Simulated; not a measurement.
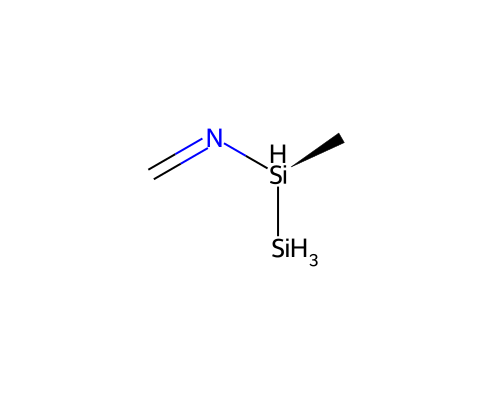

The picture comes from a calculation with the program.

A structural formula.

Write the SMILES.

C=N[Si@@H](C)[SiH3]

What is the molecular formula?

C2H9NSi2.

An optimisation with PBE-D4/def2-SVP gave a structure of which point group?

C1.

Run time: the run behind this (14 atoms in its input) took 46 s of wall time on 4 threads of Arm Neoverse N1. The host was shared, so the time is rough. The program was a development build.
